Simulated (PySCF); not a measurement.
# C5H5F: core binding energies at several levels of theory, part 4 of 4

PySCF 2.14.0. Atoms count from 0. Earlier steps stand in the parts before.

## 9. X-ray photoelectron lines: SCAN, X2C

Job settings and geometry (Å):

```
{"job": {"kind": "xps", "basis": "def2-TZVP"}, "charge": 0, "multiplicity": 1}
F      0.775809     1.614902    -0.963784
C      0.224408     0.627480    -0.239502
C     -1.238356     0.533682     0.133043
C     -1.253287    -0.790273    -0.102613
C      0.197491    -0.837247    -0.550274
C      1.072250    -0.302437     0.579645
H     -1.923999     1.228416     0.624196
H     -1.960918    -1.584286     0.150401
H      0.611125    -1.326380    -1.433923
H      2.143448    -0.247539     0.353552
H      0.821637    -0.524513     1.622578
```

Method: delta-SCF UKS SCAN, def2-TZVP on the ionised atom, pcseg-1 elsewhere, spin-free X2C.

Standard output:

```text
ground state, core basis on atom 0 (F), 126 functions
  cycle   1  E = -293.22998846  |g| = 5.66e-01
  cycle   2  E = -293.18048592  |g| = 8.14e-01
  cycle   3  E = -293.28900641  |g| = 1.01e-01
  cycle   4  E = -293.29073131  |g| = 3.82e-02
  cycle   5  E = -293.29101138  |g| = 1.57e-02
  cycle   6  E = -293.29106852  |g| = 6.38e-03
  cycle   7  E = -293.29107967  |g| = 1.55e-03
  cycle   8  E = -293.29108192  |g| = 4.01e-04
  E(ground) = -293.29977439 Eh
hole in F 1s of atom 0
  cycle   1  E = -266.93630054  |g| = 2.46e+00
  cycle   2  E = -266.29498900  |g| = 2.15e+00
  cycle   3  E = -267.40755543  |g| = 8.70e-01
  cycle   4  E = -267.68972304  |g| = 4.62e-01
  cycle   5  E = -267.77439135  |g| = 2.25e-01
  cycle   6  E = -267.80182495  |g| = 5.93e-02
  cycle   7  E = -267.80341451  |g| = 1.20e-02
  cycle   8  E = -267.80348029  |g| = 5.00e-03
  cycle   9  E = -267.80349329  |g| = 1.10e-03
  cycle  10  E = -267.80349457  |g| = 7.49e-04
  cycle  11  E = -267.80349435  |g| = 2.09e-04
  E(ion) = -267.81726175 Eh   <S^2> = 0.7564   hole on atom = 1.000   binding energy = 693.414 eV
ground state, core basis on atom 1 (C), 126 functions
  cycle   1  E = -293.25774041  |g| = 9.10e-02
  cycle   2  E = -293.25495529  |g| = 1.59e-01
  cycle   3  E = -293.25899642  |g| = 7.34e-03
  cycle   4  E = -293.25900361  |g| = 4.59e-03
  cycle   5  E = -293.25900787  |g| = 1.35e-03
  cycle   6  E = -293.25900666  |g| = 4.79e-04
  E(ground) = -293.26542719 Eh
hole in C 1s of atom 1
  cycle   1  E = -281.92503305  |g| = 1.49e+00
  cycle   2  E = -280.51397520  |g| = 2.19e+00
  cycle   3  E = -282.35378875  |g| = 5.15e-01
  cycle   4  E = -282.40475159  |g| = 3.53e-01
  cycle   5  E = -282.46924191  |g| = 1.24e-01
  cycle   6  E = -282.47680836  |g| = 3.28e-02
  cycle   7  E = -282.47737417  |g| = 8.20e-03
  cycle   8  E = -282.47741738  |g| = 5.73e-03
  cycle   9  E = -282.47744372  |g| = 2.51e-03
  cycle  10  E = -282.47745537  |g| = 1.88e-03
  cycle  11  E = -282.47746143  |g| = 1.34e-03
  cycle  12  E = -282.47747044  |g| = 1.06e-03
  cycle  13  E = -282.47747989  |g| = 9.12e-04
  cycle  14  E = -282.47749132  |g| = 7.32e-04
  cycle  15  E = -282.47749765  |g| = 4.55e-04
  E(ion) = -282.48328066 Eh   <S^2> = 0.7843   hole on atom = 1.000   binding energy = 293.397 eV
ground state, core basis on atom 2 (C), 126 functions
  cycle   1  E = -293.25367352  |g| = 2.29e-02
  cycle   2  E = -293.25337517  |g| = 4.05e-02
  cycle   3  E = -293.25378661  |g| = 7.67e-03
  cycle   4  E = -293.25379769  |g| = 4.43e-03
  cycle   5  E = -293.25380351  |g| = 6.08e-04
  cycle   6  E = -293.25380289  |g| = 3.30e-04
  E(ground) = -293.26120645 Eh
hole in C 1s of atom 2
  cycle   1  E = -281.99236994  |g| = 1.47e+00
  cycle   2  E = -280.98931000  |g| = 1.89e+00
  cycle   3  E = -282.39996756  |g| = 5.70e-01
  cycle   4  E = -282.52518563  |g| = 2.57e-01
  cycle   5  E = -282.55343240  |g| = 7.35e-02
  cycle   6  E = -282.55570140  |g| = 2.54e-02
  cycle   7  E = -282.55606114  |g| = 8.91e-03
  cycle   8  E = -282.55616189  |g| = 6.07e-03
  cycle   9  E = -282.55623695  |g| = 5.23e-03
  cycle  10  E = -282.55628810  |g| = 2.85e-03
  cycle  11  E = -282.55630680  |g| = 1.92e-03
  cycle  12  E = -282.55631106  |g| = 9.01e-04
  cycle  13  E = -282.55631204  |g| = 2.89e-04
  E(ion) = -282.56278722 Eh   <S^2> = 0.8198   hole on atom = 1.000   binding energy = 291.119 eV
ground state, core basis on atom 3 (C), 126 functions
  cycle   1  E = -293.25315484  |g| = 3.16e-02
  cycle   2  E = -293.25197596  |g| = 7.28e-02
  cycle   3  E = -293.25341602  |g| = 7.15e-03
  cycle   4  E = -293.25342525  |g| = 3.04e-03
  cycle   5  E = -293.25342878  |g| = 4.98e-04
  E(ground) = -293.26077260 Eh
hole in C 1s of atom 3
  cycle   1  E = -281.98756250  |g| = 1.47e+00
  cycle   2  E = -280.87048298  |g| = 1.93e+00
  cycle   3  E = -282.39473170  |g| = 5.66e-01
  cycle   4  E = -282.51749241  |g| = 2.69e-01
  cycle   5  E = -282.54709578  |g| = 1.00e-01
  cycle   6  E = -282.55111167  |g| = 3.89e-02
  cycle   7  E = -282.55197230  |g| = 1.01e-02
  cycle   8  E = -282.55211354  |g| = 7.87e-03
  cycle   9  E = -282.55222438  |g| = 5.32e-03
  cycle  10  E = -282.55231999  |g| = 4.05e-03
  cycle  11  E = -282.55234203  |g| = 2.33e-03
  cycle  12  E = -282.55234772  |g| = 1.12e-03
  cycle  13  E = -282.55234906  |g| = 4.52e-04
  E(ion) = -282.55936443 Eh   <S^2> = 0.8372   hole on atom = 1.000   binding energy = 291.200 eV
ground state, core basis on atom 4 (C), 126 functions
  cycle   1  E = -293.25398883  |g| = 2.71e-02
  cycle   2  E = -293.25338781  |g| = 5.37e-02
  cycle   3  E = -293.25416310  |g| = 9.11e-03
  cycle   4  E = -293.25418166  |g| = 3.09e-03
  cycle   5  E = -293.25418557  |g| = 5.70e-04
  cycle   6  E = -293.25418729  |g| = 2.01e-04
  E(ground) = -293.26167930 Eh
hole in C 1s of atom 4
  cycle   1  E = -281.99056226  |g| = 1.48e+00
  cycle   2  E = -280.97090872  |g| = 1.94e+00
  cycle   3  E = -282.41674170  |g| = 5.44e-01
  cycle   4  E = -282.48563624  |g| = 3.58e-01
  cycle   5  E = -282.54296463  |g| = 9.85e-02
  cycle   6  E = -282.54707560  |g| = 4.97e-02
  cycle   7  E = -282.54810313  |g| = 1.06e-02
  cycle   8  E = -282.54816857  |g| = 4.66e-03
  cycle   9  E = -282.54819858  |g| = 2.33e-03
  cycle  10  E = -282.54821323  |g| = 1.66e-03
  cycle  11  E = -282.54822497  |g| = 1.49e-03
  cycle  12  E = -282.54823541  |g| = 1.13e-03
  cycle  13  E = -282.54825139  |g| = 7.52e-04
  cycle  14  E = -282.54826148  |g| = 5.86e-04
  cycle  15  E = -282.54826163  |g| = 4.16e-04
  E(ion) = -282.55428677 Eh   <S^2> = 0.7821   hole on atom = 1.000   binding energy = 291.363 eV
ground state, core basis on atom 5 (C), 126 functions
  cycle   1  E = -293.25220822  |g| = 1.89e-02
  cycle   2  E = -293.25212942  |g| = 2.55e-02
  cycle   3  E = -293.25229245  |g| = 3.16e-03
  cycle   4  E = -293.25229085  |g| = 2.56e-03
  cycle   5  E = -293.25229229  |g| = 8.51e-04
  cycle   6  E = -293.25229346  |g| = 2.37e-04
  E(ground) = -293.25970494 Eh
hole in C 1s of atom 5
  cycle   1  E = -281.98545340  |g| = 1.48e+00
  cycle   2  E = -281.06983427  |g| = 1.86e+00
  cycle   3  E = -282.43909255  |g| = 4.85e-01
  cycle   4  E = -282.51596133  |g| = 2.61e-01
  cycle   5  E = -282.53706662  |g| = 8.17e-02
  cycle   6  E = -282.53926194  |g| = 3.64e-02
  cycle   7  E = -282.53990085  |g| = 1.38e-02
  cycle   8  E = -282.53999996  |g| = 4.39e-03
  cycle   9  E = -282.54001889  |g| = 1.75e-03
  cycle  10  E = -282.54002259  |g| = 8.99e-04
  cycle  11  E = -282.54002455  |g| = 6.74e-04
  cycle  12  E = -282.54002584  |g| = 5.18e-04
  cycle  13  E = -282.54002769  |g| = 5.04e-04
  cycle  14  E = -282.54002864  |g| = 5.04e-04
  cycle  15  E = -282.54002856  |g| = 5.04e-04
  cycle  16  E = -282.54002884  |g| = 5.04e-04
  cycle  17  E = -282.54002835  |g| = 5.04e-04
  cycle  18  E = -282.54002875  |g| = 5.04e-04
  cycle  19  E = -282.54002875  |g| = 5.05e-04
  cycle  20  E = -282.54002896  |g| = 5.10e-04
  cycle  21  E = -282.54002909  |g| = 5.12e-04
  cycle  22  E = -282.54002848  |g| = 5.13e-04
  cycle  23  E = -282.54002722  |g| = 5.32e-04
  cycle  24  E = -282.54002466  |g| = 5.83e-04
  cycle  25  E = -282.54002248  |g| = 5.88e-04
  cycle  26  E = -282.54002471  |g| = 5.08e-04
  cycle  27  E = -282.54002193  |g| = 5.03e-04
  cycle  28  E = -282.53999517  |g| = 1.55e-03
  cycle  29  E = -282.54000523  |g| = 1.01e-03
  cycle  30  E = -282.53998444  |g| = 2.67e-03
  cycle  31  E = -282.54000267  |g| = 1.57e-03
  cycle  32  E = -282.54000075  |g| = 2.35e-03
  cycle  33  E = -282.54001762  |g| = 2.64e-03
  cycle  34  E = -282.54003289  |g| = 2.95e-03
  cycle  35  E = -282.54004354  |g| = 3.57e-03
  cycle  36  E = -282.54004260  |g| = 3.62e-03
  cycle  37  E = -282.54004294  |g| = 3.51e-03
  cycle  38  E = -282.54004113  |g| = 3.68e-03
  cycle  39  E = -282.54004011  |g| = 3.69e-03
  cycle  40  E = -282.54003119  |g| = 5.27e-03
  cycle  41  E = -282.54005971  |g| = 7.18e-04
  cycle  42  E = -282.54006213  |g| = 1.24e-03
  cycle  43  E = -282.54006148  |g| = 5.81e-04
  cycle  44  E = -282.54006281  |g| = 7.28e-04
  cycle  45  E = -282.54006213  |g| = 4.80e-04
  E(ion) = -282.54614374 Eh   <S^2> = 0.7843   hole on atom = 1.000   binding energy = 291.531 eV
```

Wall time 47 s (1 thread of Arm Neoverse V1, shared host); peak memory 0.53 GiB.

Binding energies by hole, beside the orbital energy of the ground state; the difference holds orbital relaxation and, for a density functional, its self-interaction error:

| hole | stands for | environment | ΔSCF (eV) | −ε (eV) | ⟨S²⟩ |
| --- | --- | --- | --- | --- | --- |
| F1s on F0 | F0 | fluorine on an sp3 carbon | 693.41 | 666.8 | 0.756 |
| C1s on C1 | C1 | three-membered-ring carbon bearing a halogen | 293.40 | 276.0 | 0.784 |
| C1s on C2 | C2 | alkene CH | 291.12 | 274.1 | 0.820 |
| C1s on C3 | C3 | alkene CH | 291.20 | 274.2 | 0.837 |
| C1s on C4 | C4 | three-membered-ring carbon | 291.36 | 274.1 | 0.782 |
| C1s on C5 | C5 | three-membered-ring carbon | 291.53 | 274.2 | 0.784 |

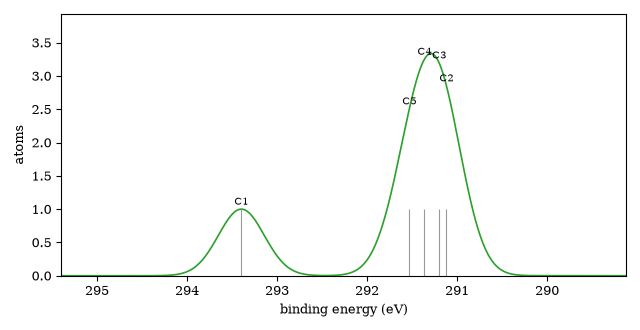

The C1s photoelectron lines, weighted by the number of atoms. Lines are broadened to a width of 0.60 eV (Gaussian).

## 10. Core holes by ΔSCF: SCAN, non-relativistic

Same as in step 9 but for these lines:

```diff
@@ -1,2 +1,2 @@
-{"job": {"kind": "xps", "basis": "def2-TZVP"}, "charge": 0, "multiplicity": 1}
+{"job": {"kind": "xps", "x2c": false}, "charge": 0, "multiplicity": 1}
 F      0.775809     1.614902    -0.963784
```

Method: delta-SCF UKS SCAN, pcX-2 on the ionised atom, pcseg-1 elsewhere, non-relativistic.

Standard output:

```text
ground state, core basis on atom 0 (F), 140 functions
  cycle   1  E = -293.07677465  |g| = 5.70e-01
  cycle   2  E = -293.02803017  |g| = 8.17e-01
  cycle   3  E = -293.13498722  |g| = 1.01e-01
  cycle   4  E = -293.13650402  |g| = 4.72e-02
  cycle   5  E = -293.13694489  |g| = 1.65e-02
  cycle   6  E = -293.13700504  |g| = 7.49e-03
  cycle   7  E = -293.13702072  |g| = 1.69e-03
  cycle   8  E = -293.13702053  |g| = 4.69e-04
  E(ground) = -293.14597890 Eh
hole in F 1s of atom 0
  cycle   1  E = -266.80724857  |g| = 2.57e+00
  cycle   2  E = -266.12965474  |g| = 2.41e+00
  cycle   3  E = -267.35082199  |g| = 8.21e-01
  cycle   4  E = -267.56023153  |g| = 5.09e-01
  cycle   5  E = -267.67334038  |g| = 2.12e-01
  cycle   6  E = -267.69742152  |g| = 5.99e-02
  cycle   7  E = -267.69911883  |g| = 1.30e-02
  cycle   8  E = -267.69919403  |g| = 5.25e-03
  cycle   9  E = -267.69920897  |g| = 1.15e-03
  cycle  10  E = -267.69920924  |g| = 7.39e-04
  cycle  11  E = -267.69920986  |g| = 2.20e-04
  E(ion) = -267.71293625 Eh   <S^2> = 0.7569   hole on atom = 1.000   binding energy = 692.068 eV
ground state, core basis on atom 1 (C), 140 functions
  cycle   1  E = -293.10245755  |g| = 9.55e-02
  cycle   2  E = -293.09987932  |g| = 1.53e-01
  cycle   3  E = -293.10360238  |g| = 1.20e-02
  cycle   4  E = -293.10361377  |g| = 8.30e-03
  cycle   5  E = -293.10362877  |g| = 2.30e-03
  cycle   6  E = -293.10363048  |g| = 5.22e-04
  cycle   7  E = -293.10363149  |g| = 7.79e-05
  E(ground) = -293.10975409 Eh
hole in C 1s of atom 1
  cycle   1  E = -281.77056917  |g| = 1.52e+00
  cycle   2  E = -280.24499097  |g| = 2.38e+00
  cycle   3  E = -282.24102372  |g| = 4.62e-01
  cycle   4  E = -282.26476360  |g| = 3.62e-01
  cycle   5  E = -282.33026813  |g| = 1.31e-01
  cycle   6  E = -282.33821836  |g| = 3.57e-02
  cycle   7  E = -282.33884803  |g| = 1.20e-02
  cycle   8  E = -282.33891174  |g| = 7.37e-03
  cycle   9  E = -282.33894275  |g| = 2.55e-03
  cycle  10  E = -282.33895414  |g| = 2.06e-03
  cycle  11  E = -282.33896149  |g| = 1.34e-03
  cycle  12  E = -282.33897087  |g| = 1.14e-03
  cycle  13  E = -282.33898128  |g| = 1.03e-03
  cycle  14  E = -282.33899575  |g| = 8.15e-04
  cycle  15  E = -282.33900568  |g| = 5.82e-04
  cycle  16  E = -282.33900548  |g| = 2.78e-04
  E(ion) = -282.34492549 Eh   <S^2> = 0.7863   hole on atom = 1.000   binding energy = 292.926 eV
ground state, core basis on atom 2 (C), 140 functions
  cycle   1  E = -293.09805423  |g| = 4.32e-02
  cycle   2  E = -293.09773124  |g| = 4.19e-02
  cycle   3  E = -293.09795965  |g| = 2.83e-02
  cycle   4  E = -293.09815204  |g| = 8.94e-03
  cycle   5  E = -293.09817178  |g| = 9.36e-04
  cycle   6  E = -293.09817353  |g| = 3.73e-04
  E(ground) = -293.10520228 Eh
hole in C 1s of atom 2
  cycle   1  E = -281.83902733  |g| = 1.51e+00
  cycle   2  E = -280.78413025  |g| = 2.06e+00
  cycle   3  E = -282.30914363  |g| = 4.92e-01
  cycle   4  E = -282.38336092  |g| = 2.83e-01
  cycle   5  E = -282.41763764  |g| = 6.83e-02
  cycle   6  E = -282.41936757  |g| = 2.15e-02
  cycle   7  E = -282.41960826  |g| = 1.03e-02
  cycle   8  E = -282.41970349  |g| = 5.93e-03
  cycle   9  E = -282.41974576  |g| = 3.99e-03
  cycle  10  E = -282.41979409  |g| = 2.56e-03
  cycle  11  E = -282.41980972  |g| = 1.24e-03
  cycle  12  E = -282.41981108  |g| = 1.19e-03
  cycle  13  E = -282.41981307  |g| = 3.22e-04
  E(ion) = -282.42633266 Eh   <S^2> = 0.8191   hole on atom = 1.000   binding energy = 290.587 eV
ground state, core basis on atom 3 (C), 140 functions
  cycle   1  E = -293.09764432  |g| = 4.62e-02
  cycle   2  E = -293.09683696  |g| = 6.12e-02
  cycle   3  E = -293.09765245  |g| = 2.63e-02
  cycle   4  E = -293.09782466  |g| = 8.31e-03
  cycle   5  E = -293.09784238  |g| = 6.00e-04
  cycle   6  E = -293.09784192  |g| = 2.51e-04
  E(ground) = -293.10480135 Eh
hole in C 1s of atom 3
  cycle   1  E = -281.83398445  |g| = 1.51e+00
  cycle   2  E = -280.66904338  |g| = 2.10e+00
  cycle   3  E = -282.29881345  |g| = 4.96e-01
  cycle   4  E = -282.36629923  |g| = 3.16e-01
  cycle   5  E = -282.41011793  |g| = 1.05e-01
  cycle   6  E = -282.41446044  |g| = 4.36e-02
  cycle   7  E = -282.41549975  |g| = 1.12e-02
  cycle   8  E = -282.41564220  |g| = 7.67e-03
  cycle   9  E = -282.41572258  |g| = 5.15e-03
  cycle  10  E = -282.41581340  |g| = 3.49e-03
  cycle  11  E = -282.41583561  |g| = 2.06e-03
  cycle  12  E = -282.41583987  |g| = 1.07e-03
  cycle  13  E = -282.41584067  |g| = 4.74e-04
  E(ion) = -282.42283258 Eh   <S^2> = 0.8368   hole on atom = 1.000   binding energy = 290.671 eV
ground state, core basis on atom 4 (C), 140 functions
  cycle   1  E = -293.09822339  |g| = 4.50e-02
  cycle   2  E = -293.09779295  |g| = 4.65e-02
  cycle   3  E = -293.09815463  |g| = 2.85e-02
  cycle   4  E = -293.09835738  |g| = 1.03e-02
  cycle   5  E = -293.09838355  |g| = 7.76e-04
  cycle   6  E = -293.09838267  |g| = 1.92e-04
  E(ground) = -293.10551621 Eh
hole in C 1s of atom 4
  cycle   1  E = -281.83714464  |g| = 1.52e+00
  cycle   2  E = -280.76708289  |g| = 2.10e+00
  cycle   3  E = -282.31104084  |g| = 4.85e-01
  cycle   4  E = -282.34666082  |g| = 3.67e-01
  cycle   5  E = -282.40580926  |g| = 1.01e-01
  cycle   6  E = -282.40988227  |g| = 4.80e-02
  cycle   7  E = -282.41083969  |g| = 1.27e-02
  cycle   8  E = -282.41091956  |g| = 5.93e-03
  cycle   9  E = -282.41095085  |g| = 2.44e-03
  cycle  10  E = -282.41097003  |g| = 1.80e-03
  cycle  11  E = -282.41098390  |g| = 1.57e-03
  cycle  12  E = -282.41099675  |g| = 1.24e-03
  cycle  13  E = -282.41101511  |g| = 8.28e-04
  cycle  14  E = -282.41102562  |g| = 6.31e-04
  cycle  15  E = -282.41102670  |g| = 4.59e-04
  E(ion) = -282.41706729 Eh   <S^2> = 0.7850   hole on atom = 1.000   binding energy = 290.848 eV
ground state, core basis on atom 5 (C), 140 functions
  cycle   1  E = -293.09647296  |g| = 4.03e-02
  cycle   2  E = -293.09641654  |g| = 2.23e-02
  cycle   3  E = -293.09645780  |g| = 1.82e-02
  cycle   4  E = -293.09653566  |g| = 3.57e-03
  cycle   5  E = -293.09653797  |g| = 9.65e-04
  cycle   6  E = -293.09653814  |g| = 2.55e-04
  E(ground) = -293.10355448 Eh
hole in C 1s of atom 5
  cycle   1  E = -281.83168136  |g| = 1.51e+00
  cycle   2  E = -280.85772562  |g| = 2.03e+00
  cycle   3  E = -282.32823878  |g| = 4.29e-01
  cycle   4  E = -282.37567812  |g| = 2.76e-01
  cycle   5  E = -282.39943002  |g| = 8.38e-02
  cycle   6  E = -282.40163424  |g| = 3.56e-02
  cycle   7  E = -282.40219336  |g| = 1.67e-02
  cycle   8  E = -282.40232521  |g| = 6.95e-03
  cycle   9  E = -282.40235581  |g| = 1.76e-03
  cycle  10  E = -282.40236070  |g| = 1.14e-03
  cycle  11  E = -282.40236356  |g| = 6.97e-04
  cycle  12  E = -282.40236442  |g| = 5.61e-04
  cycle  13  E = -282.40236579  |g| = 5.46e-04
  cycle  14  E = -282.40236612  |g| = 5.47e-04
  cycle  15  E = -282.40236477  |g| = 5.45e-04
  cycle  16  E = -282.40236091  |g| = 5.39e-04
  cycle  17  E = -282.40234797  |g| = 7.29e-04
  cycle  18  E = -282.40234389  |g| = 1.01e-03
  cycle  19  E = -282.40233920  |g| = 1.11e-03
  cycle  20  E = -282.40231623  |g| = 2.40e-03
  cycle  21  E = -282.40229696  |g| = 3.70e-03
  cycle  22  E = -282.40232997  |g| = 1.92e-03
  cycle  23  E = -282.40233172  |g| = 2.43e-03
  cycle  24  E = -282.40235731  |g| = 2.45e-03
  cycle  25  E = -282.40236244  |g| = 2.71e-03
  cycle  26  E = -282.40235099  |g| = 2.59e-03
  cycle  27  E = -282.40236649  |g| = 3.65e-03
  cycle  28  E = -282.40237981  |g| = 3.31e-03
  cycle  29  E = -282.40238235  |g| = 3.59e-03
  cycle  30  E = -282.40237206  |g| = 2.02e-03
  cycle  31  E = -282.40238975  |g| = 4.12e-03
  cycle  32  E = -282.40232817  |g| = 8.86e-03
  cycle  33  E = -282.40229580  |g| = 1.00e-02
  cycle  34  E = -282.40239736  |g| = 1.19e-03
  cycle  35  E = -282.40240369  |g| = 2.38e-03
  cycle  36  E = -282.40240220  |g| = 1.68e-03
  cycle  37  E = -282.40239097  |g| = 7.82e-04
  cycle  38  E = -282.40239094  |g| = 8.50e-04
  cycle  39  E = -282.40238947  |g| = 9.16e-04
  cycle  40  E = -282.40238716  |g| = 9.27e-04
  cycle  41  E = -282.40239775  |g| = 8.25e-04
  cycle  42  E = -282.40240085  |g| = 7.84e-04
  cycle  43  E = -282.40238991  |g| = 3.54e-03
  cycle  44  E = -282.40240364  |g| = 9.38e-04
  cycle  45  E = -282.40239507  |g| = 1.09e-03
  cycle  46  E = -282.40239886  |g| = 1.01e-03
  cycle  47  E = -282.40239156  |g| = 1.31e-03
  cycle  48  E = -282.40239986  |g| = 1.07e-03
  cycle  49  E = -282.40240485  |g| = 7.77e-04
  cycle  50  E = -282.40240845  |g| = 4.40e-04
  E(ion) = -282.40845842 Eh   <S^2> = 0.7873   hole on atom = 1.000   binding energy = 291.028 eV
```

Wall time 52 s (1 thread of Arm Neoverse V1, shared host); peak memory 0.53 GiB.

Binding energies by hole, beside the orbital energy of the ground state; the difference holds orbital relaxation and, for a density functional, its self-interaction error:

| hole | stands for | environment | ΔSCF (eV) | −ε (eV) | ⟨S²⟩ |
| --- | --- | --- | --- | --- | --- |
| F1s on F0 | F0 | fluorine on an sp3 carbon | 692.07 | 666.1 | 0.757 |
| C1s on C1 | C1 | three-membered-ring carbon bearing a halogen | 292.93 | 276.1 | 0.786 |
| C1s on C2 | C2 | alkene CH | 290.59 | 274.0 | 0.819 |
| C1s on C3 | C3 | alkene CH | 290.67 | 274.2 | 0.837 |
| C1s on C4 | C4 | three-membered-ring carbon | 290.85 | 274.1 | 0.785 |
| C1s on C5 | C5 | three-membered-ring carbon | 291.03 | 274.2 | 0.787 |

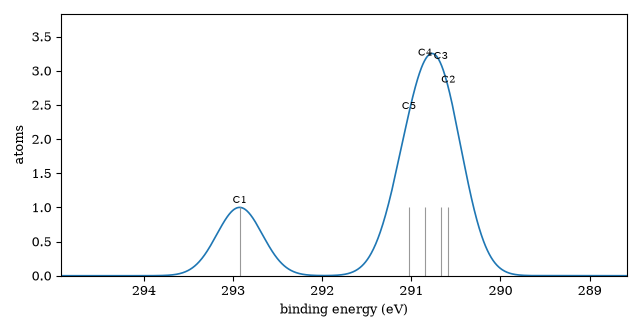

The C1s photoelectron lines, weighted by the number of atoms. Lines are broadened to a width of 0.60 eV (Gaussian).

## 11. Results

The summary covers parts 1 to 4.

| quantity | value |
| --- | --- |
| point group | C1 |
| rotational constants (main isotopes) | 6.62, 4.07, 3.15 GHz |
| C1s binding energies, SCAN/pcX-2 | C1 293.03, C5 291.13, C4 290.95, C3 290.77, C2 290.69 eV |
| F1s binding energies, SCAN/pcX-2 | F0 692.71 eV |
| C1s binding energies, B3LYP/pcX-2 | C1 293.09, C5 291.22, C4 291.04, C3 290.91, C2 290.82 eV |
| F1s binding energies, B3LYP/pcX-2 | F0 692.40 eV |
| C1s binding energies, PBE0/pcX-2 | C1 292.61, C5 290.70, C4 290.56, C3 290.40, C2 290.30 eV |
| F1s binding energies, PBE0/pcX-2 | F0 691.84 eV |
| C1s binding energies, PBE/pcX-2 | C1 292.16, C5 290.29, C4 290.16, C3 289.99, C2 289.89 eV |
| F1s binding energies, PBE/pcX-2 | F0 691.60 eV |
| C1s binding energies, SCAN/pcX-1 | C1 293.03, C5 291.14, C4 290.97, C3 290.81, C2 290.73 eV |
| F1s binding energies, SCAN/pcX-1 | F0 692.84 eV |
| C1s binding energies, SCAN/def2-TZVP | C1 293.40, C5 291.53, C4 291.36, C3 291.20, C2 291.12 eV |
| F1s binding energies, SCAN/def2-TZVP | F0 693.41 eV |
| C1s binding energies, SCAN/pcX-2, non-relativistic | C1 292.93, C5 291.03, C4 290.85, C3 290.67, C2 290.59 eV |
| F1s binding energies, SCAN/pcX-2, non-relativistic | F0 692.07 eV |
| property runs in this session | 8, of which 1 failed and 0 gave unsound results |

In words: Single values in the summary come from the first sound run of each kind (SCAN/pcX-2), which need not be the best level. The start of the PBE0/def2-SVP relaxation was shaken at random by about 0.01 Å, so part of the energy gained, and of the first lengths quoted, undoes that. Over 6 steps the energy fell by 0.154 eV; of the close pairs, C4–H8 changed most, 1.044 to 1.091 Å. At SCAN/pcX-2: The C1s levels kept as sound span 2.33 eV, from C2 (alkene CH) up to C1 (three-membered-ring carbon bearing a halogen). At B3LYP/pcX-2: The C1s levels kept as sound span 2.28 eV, from C2 (alkene CH) up to C1 (three-membered-ring carbon bearing a halogen). At PBE0/pcX-2: The C1s levels kept as sound span 2.31 eV, from C2 (alkene CH) up to C1 (three-membered-ring carbon bearing a halogen). At PBE/pcX-2: The C1s levels kept as sound span 2.27 eV, from C2 (alkene CH) up to C1 (three-membered-ring carbon bearing a halogen). At SCAN/pcX-1: C1 (three-membered-ring carbon bearing a halogen) binds its C1s electron 2.30 eV more tightly than C2 (alkene CH). At SCAN/def2-TZVP: C1 (three-membered-ring carbon bearing a halogen) binds its C1s electron 2.28 eV more tightly than C2 (alkene CH). At SCAN/pcX-2, non-relativistic: The C1s levels kept as sound span 2.34 eV, from C2 (alkene CH) up to C1 (three-membered-ring carbon bearing a halogen).
